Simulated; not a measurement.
**Ta3I: a trial structure relaxed**

Where does this trial cell of Ta3I go when cell and atoms are let free?

Method: DFT PBE, scalar-relativistic, plane waves, PAW.

### Step 1. The structure to begin with

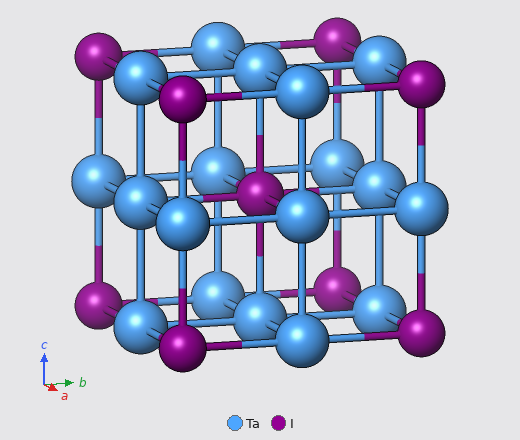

Start, viewed slightly off an axis; tantalum blue, iodine purple. Atoms on the faces are drawn again on the opposite ones. The cell drawn here is the conventional one.

Coordinates:

```xyz
4
Lattice="-3.0577 3.0577 3.0577 3.0577 -3.0577 3.0577 3.0577 3.0577 -3.0577" Properties=species:S:1:pos:R:3 pbc="T T T"
Ta    3.0577    0.0000    0.0000
Ta    0.0000    3.0577    0.0000
Ta    0.0000    0.0000    3.0577
I     0.0000    0.0000    0.0000
```

A structure generator made this guess: random cell by space group and Wyckoff sites (Im-3m, No. 229). Its size is a rough estimate.

### Step 2. The guess as it stands, on a coarse mesh

Input file input.yaml:

```yaml
crystal:
  lattice:
    - [-3.0577239, 3.0577239, 3.0577239]
    - [3.0577239, -3.0577239, 3.0577239]
    - [3.0577239, 3.0577239, -3.0577239]
  atoms:
    - { symbol: Ta, position: [0.0, 0.5, 0.5] }
    - { symbol: Ta, position: [0.5, 0.0, 0.5] }
    - { symbol: Ta, position: [0.5, 0.5, 0.0] }
    - { symbol: I, position: [0.0, 0.0, 0.0] }
basis:
  ecutwfc: 420
kpoints:
  mp_grid: { grid: [4, 4, 4] }
hamiltonian:
  xc: pbe
scf:
  occupations: { method: gaussian, width: 0.1 }
  lower_state_search: "off"
output:
  forces: true
  stress: true
  eigenvalues: true
```

The run is started by

```sh
$ dft run input.yaml --threads 1 --pin off --max-ram 2048MiB --backend cpu --events-out ev --progress --plain --runs-dir out
```

The log of the run, shortened:

```text
[...]
SCF converged after 7 iterations
Free energy (F): -37302.236323 eV
[...]
E sigma→0 (E₀):  -37302.207385 eV
Entropy (-TS):   -0.057875 eV (-14.469 meV/atom)
Fermi energy:    11.418349 eV
[...]
--- Forces (eV/Å), atoms counted from 1 ---
  atom   1  Ta    -0.00000000    -0.00000000     0.00000000
  atom   2  Ta     0.00000000     0.00000000    -0.00000000
  atom   3  Ta     0.00000000    -0.00000000     0.00000000
  atom   4  I     -0.00000000     0.00000000     0.00000000
[...]
--- Stress (GPa, compression-positive) ---
      -16.688456       0.000000       0.000000
        0.000000     -16.688456       0.000000
        0.000000       0.000000     -16.688456
  P = ⅓ Tr σ = -16.6885 GPa (-166.885 kbar)
--- Band table (eV; the first three rows and the last of 8) ---
[...]
```

Run time: 1.9 s. Hardware: 1 thread of Arm Neoverse V2, shared host; peak memory 0.34 GiB.

The probe gives pressure -16.7 GPa, largest force 0.00 eV/Å, gap on this mesh none (metal). A cheap, loose relaxation comes first.

(Part 1 of 3 ends here.)
